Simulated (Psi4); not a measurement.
Run report: AlH$_{2}$SOF, single-point calculation

- system: AlH$_{2}$SOF, SMILES [OH][Al]([F])[SH]
- method: TPSSh/cc-pVTZ, RKS (Psi4 1.11)

The geometry comes from this level: PBE0-D4/def2-TZVP.

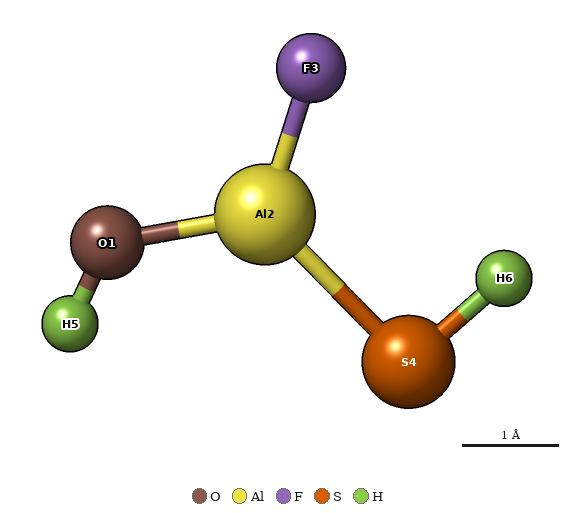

Figure 1. The structure (ball-and-stick view, seen at a tilt; atoms are numbered from 1 in the order of the input). Sticks mark near contacts. Bond lengths as drawn: Al–F 1.64 Å, Al–O 1.68 Å, Al–S 2.17 Å, H–O 0.95 Å and H–S 1.34 Å.

### Input file (run.py)
```python
import psi4

psi4.set_memory('1600 MB')
psi4.set_num_threads(1)
psi4.core.set_output_file('run.log', False)

molecule = psi4.geometry("""
0 1
O      1.399600    -0.456300    -1.028900
Al     0.238600    -0.260800     0.168100
F      0.421300    -1.101000     1.565700
S     -1.478600     1.043100    -0.050300
H      1.392200    -0.019300    -1.877900
H     -1.931000     0.730400     1.177100
symmetry c1
""")

psi4.set_options({
    'basis': 'cc-pVTZ',
    'scf_type': 'df',
    'guess': 'sapgau',
})

e, wfn = psi4.energy('TPSSH', return_wfn=True)
print(f'TPSSH energy: {e:.10f} Eh')
```

Machine: 1 thread of Intel Xeon (Sapphire Rapids), 16 GiB of memory available, shared host.

Command:
```bash
python run.py
```

### The program's output
```
=> Loading Basis Set <=

    Name: CC-PVTZ
    Role: ORBITAL
    Keyword: BASIS

         ---------------------------------------------------------
                                   SCF
                              RKS Reference
                        1 Threads,   1525 MiB Core
         ---------------------------------------------------------

  ==> Geometry <==

    Molecular point group: c1
    Full point group: C1

    Geometry (in Angstrom), charge = 0, multiplicity = 1:

       Center              X                  Y                   Z               Mass
    ------------   -----------------  -----------------  -----------------  -----------------
         O            1.514109384793    -0.443943361824    -1.190522897590    15.994914619570
         AL           0.353109384793    -0.248443361824     0.006477102410    26.981538530000
         F            0.535809384793    -1.088643361824     1.404077102410    18.998403162730
         S           -1.364090615207     1.055456638176    -0.211922897590    31.972071174400
         H            1.506709384793    -0.006943361824    -2.039522897590     1.007825032230
         H           -1.816490615207     0.742756638176     1.015477102410     1.007825032230

  Running in c1 symmetry.

  Rotational constants: A =      0.21657  B =      0.10339  C =      0.06998 [cm^-1]
  Rotational constants: A =   6492.66815  B =   3099.47357  C =   2097.95207 [MHz]
  Nuclear repulsion =  200.495830634906071

  Charge       = 0
  Multiplicity = 1
  Electrons    = 48
  Nalpha       = 24
  Nbeta        = 24

  ==> Algorithm <==

  SCF Algorithm Type is DF.
  DIIS enabled.
  MOM disabled.
  Fractional occupation disabled.
  Guess Type is SAPGAU.
  Energy threshold   = 1.00e-06
  Density threshold  = 1.00e-06
  Integral threshold = 1.00e-12

  ==> Primary Basis <==

  Basis Set: CC-PVTZ
    Blend: CC-PVTZ
    Number of shells: 56
    Number of basis functions: 156
    Number of Cartesian functions: 178
    Spherical Harmonics?: true
    Max angular momentum: 3

  ==> DFT Potential <==

   => LibXC <=

    Version 7.1.2

   => Composite Functional: TPSSH <=

    TPSSh Hyb-GGA Exchange-Correlation Functional

    Deriv               =              1
    GGA                 =           TRUE
    Meta                =           TRUE

    Exchange Hybrid     =           TRUE
    MP2 Hybrid          =          FALSE

   => Exchange Functionals <=

    0.9000   Tao, Perdew, Staroverov & Scuseria

   => Exact (HF) Exchange <=

    0.1000               HF

   => Correlation Functionals <=

    1.0000   Tao, Perdew, Staroverov & Scuseria

   => LibXC Density Thresholds  <==

    XC_HYB_MGGA_XC_TPSSH:  1.00E-15

   => Molecular Quadrature <=

    Radial Scheme          =       TREUTLER
    Pruning Scheme         =           NONE
    Nuclear Scheme         =       TREUTLER

    Blocking Scheme        =         OCTREE
    BS radius alpha        =              1
    Pruning alpha          =              1
    Radial Points          =             75
    Spherical Points       =            302
    Total Points           =         130628
    Total Blocks           =           1032
    Max Points             =            256
    Max Functions          =            156
    Weights Tolerance      =       1.00E-15

   => Loading Basis Set <=

    Name: (CC-PVTZ AUX)
    Role: JKFIT
    Keyword: DF_BASIS_SCF

   => Loading Basis Set <=

    Name: SAP_HELFEM_LARGE
    Role: ORBITAL
    Keyword: SAPGAU_BASIS

  ==> Integral Setup <==

  DFHelper Memory: AOs need 0.087 GiB; user supplied 0.087 GiB.
  SCF_SUBTYPE=INCORE selected. In-core MEM_DF algorithm will be used.
  Using in-core AOs.

  ==> MemDFJK: Density-Fitted J/K Matrices <==

    J tasked:                   Yes
    K tasked:                   Yes
    wK tasked:                   No
    Memory [MiB]:                89
    Algorithm:                 Core
    Schwarz Cutoff:           1E-12
    Mask sparsity (%):       3.6900
    Fitting Condition:        1E-10

   => Auxiliary Basis Set <=

  Basis Set: (CC-PVTZ AUX)
    Blend: CC-PVTZ-JKFIT
    Number of shells: 144
    Number of basis functions: 460
    Number of Cartesian functions: 552
    Spherical Harmonics?: true
    Max angular momentum: 4

  Cached 50.0% of DFT collocation blocks in 0.553 [GiB].

  Minimum eigenvalue in the overlap matrix is 1.5974891675E-03.
  Reciprocal condition number of the overlap matrix is 3.1358180063E-04.
    Using symmetric orthogonalization.

  ==> Pre-Iterations <==

   -------------------------------------------------------
    Irrep   Nso     Nmo     Nalpha   Nbeta   Ndocc  Nsocc
   -------------------------------------------------------
     A        156     156      24      24      24       0
   -------------------------------------------------------
    Total     156     156      24      24      24       0
   -------------------------------------------------------

  ==> Iterations <==

                           Total Energy        Delta E     RMS |[F,P]|

   @DF-RKS iter   1:  -816.64994196942735   -8.16650e+02   7.35493e-03 ADIIS/DIIS
   @DF-RKS iter   2:  -814.92850032355670    1.72144e+00   1.38619e-02 ADIIS/DIIS
   @DF-RKS iter   3:  -817.12946008381505   -2.20096e+00   2.23967e-03 ADIIS/DIIS
   @DF-RKS iter   4:  -817.17444675528657   -4.49867e-02   1.37507e-03 ADIIS/DIIS
   @DF-RKS iter   5:  -817.18933255209549   -1.48858e-02   4.50495e-04 ADIIS/DIIS
   @DF-RKS iter   6:  -817.19086635306678   -1.53380e-03   1.15988e-04 ADIIS/DIIS
   @DF-RKS iter   7:  -817.19098224370691   -1.15891e-04   3.51342e-05 DIIS
   @DF-RKS iter   8:  -817.19099765340218   -1.54097e-05   9.30630e-06 DIIS
   @DF-RKS iter   9:  -817.19099871733101   -1.06393e-06   1.63966e-06 DIIS
   @DF-RKS iter  10:  -817.19099874777476   -3.04437e-08   6.31021e-07 DIIS
  Energy and wave function converged.

  ==> Post-Iterations <==

   Electrons on quadrature grid:
      Ntotal   =   48.0000209926 ; deviation = 2.099e-05

    Orbital Energies [Eh]
    ---------------------

    Doubly Occupied:

       1A    -88.745758     2A    -55.953519     3A    -24.568775
       4A    -19.054747     5A     -7.873329     6A     -5.823895
       7A     -5.819973     8A     -5.816936     9A     -4.111595
      10A     -2.659048    11A     -2.653565    12A     -2.652350
      13A     -1.127587    14A     -0.970699    15A     -0.712482
      16A     -0.503888    17A     -0.434228    18A     -0.412146
      19A     -0.390910    20A     -0.388364    21A     -0.344988
      22A     -0.322928    23A     -0.313572    24A     -0.270206

    Virtual:

      25A     -0.037788    26A     -0.006687    27A     -0.000852
      28A      0.038753    29A      0.077922    30A      0.095791
      31A      0.140451    32A      0.156573    33A      0.179472
      34A      0.179825    35A      0.196777    36A      0.216946
      37A      0.226816    38A      0.244998    39A      0.312290
      40A      0.319413    41A      0.354727    42A      0.374857
      43A      0.403090    44A      0.428395    45A      0.445502
      46A      0.484056    47A      0.484755    48A      0.505551
      49A      0.603425    50A      0.609647    51A      0.636119
      52A      0.674252    53A      0.690152    54A      0.694891
      55A      0.723696    56A      0.725275    57A      0.766488
      58A      0.806586    59A      0.816192    60A      0.838668
      61A      0.872698    62A      0.876180    63A      0.884098
      64A      0.907750    65A      0.926640    66A      0.940170
      67A      0.987898    68A      0.996987    69A      1.034277
      70A      1.083765    71A      1.158964    72A      1.190393
      73A      1.256306    74A      1.314421    75A      1.415988
      76A      1.530425    77A      1.548815    78A      1.607177
      79A      1.619217    80A      1.650016    81A      1.693138
      82A      1.703598    83A      1.754354    84A      1.798863
      85A      1.853023    86A      1.872648    87A      1.897826
      88A      1.917160    89A      1.938851    90A      1.944544
      91A      1.984162    92A      2.016185    93A      2.066547
      94A      2.103980    95A      2.108864    96A      2.200882
      97A      2.206230    98A      2.310778    99A      2.374088
     100A      2.386664   101A      2.518977   102A      2.535276
     103A      2.606979   104A      2.708240   105A      2.850171
     106A      2.871911   107A      3.195334   108A      3.254995
     109A      3.277506   110A      3.333463   111A      3.381177
     112A      3.507988   113A      3.727821   114A      3.768301
     115A      3.794707   116A      3.845734   117A      3.894137
     118A      3.946954   119A      3.990289   120A      4.031110
     121A      4.128586   122A      4.174849   123A      4.329899
     124A      4.362102   125A      4.582824   126A      4.666808
     127A      4.809295   128A      4.961528   129A      5.012002
     130A      5.192956   131A      5.209322   132A      5.466853
     133A      5.488314   134A      5.541348   135A      6.411259
     136A      6.499875   137A      6.544949   138A      6.600505
     139A      6.712320   140A      6.725918   141A      6.925746
     142A      6.930482   143A      6.933991   144A      6.935718
     145A      6.937340   146A      6.947537   147A      6.960736
     148A      7.095828   149A      7.291160   150A      8.332394
     151A      8.370043   152A      8.542987   153A      8.616538
     154A      8.685752   155A     11.169258   156A     11.413209

    Final Occupation by Irrep:
              A
    DOCC [    24 ]
    NA   [    24 ]
    NB   [    24 ]

  @DF-RKS Final Energy:  -817.19099874777476

   => Energetics <=

    Nuclear Repulsion Energy =            200.4958306349060706
    One-Electron Energy =               -1531.9223721487551302
    Two-Electron Energy =                 572.3339062706700133
    DFT Exchange-Correlation Energy =     -58.0983635045956888
    Empirical Dispersion Energy =           0.0000000000000000
    VV10 Nonlocal Energy =                  0.0000000000000000
    Total Energy =                       -817.1909987477747563

Computation Completed

Properties will be evaluated at   0.000000,   0.000000,   0.000000 [a0]

Properties computed using the SCF density matrix

 Multipole Moments:

 ------------------------------------------------------------------------------------
     Multipole            Electronic (a.u.)      Nuclear  (a.u.)        Total (a.u.)
 ------------------------------------------------------------------------------------

 L = 1.  Multiply by 2.5417464519 to convert [e a0] to [Debye]
 Dipole X            :          1.0046490           -1.1520706           -0.1474216
 Dipole Y            :         -1.6381538            1.9729093            0.3347555
 Dipole Z            :          1.8452186           -2.3018737           -0.4566550
 Magnitude           :                                                    0.5850882

 ------------------------------------------------------------------------------------

	total time  =         17 seconds =       0.28 minutes
```

### Standard output
```
TPSSH energy: -817.1909987478 Eh
```

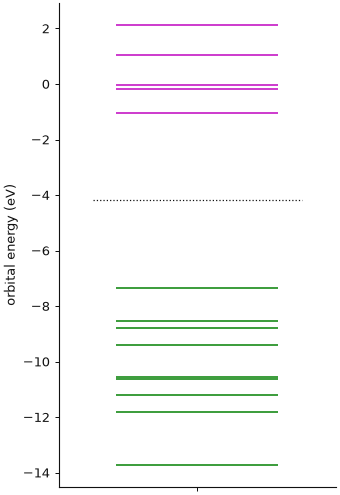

Figure 2. Orbital energies near the frontier; the dotted line parts filled from empty levels, and levels within 0.02 eV of each other stand side by side. Highest filled −7.35 eV, lowest empty −1.03 eV, 6.32 eV apart.

### Results in brief

- outcome: converged
- total energy: −817.190999 hartree
- basis functions: 156
- HOMO: −7.35 eV
- LUMO: −1.03 eV
- dipole moment: 1.49 D
- wall time: 18 s
- peak memory: 0.9 GiB
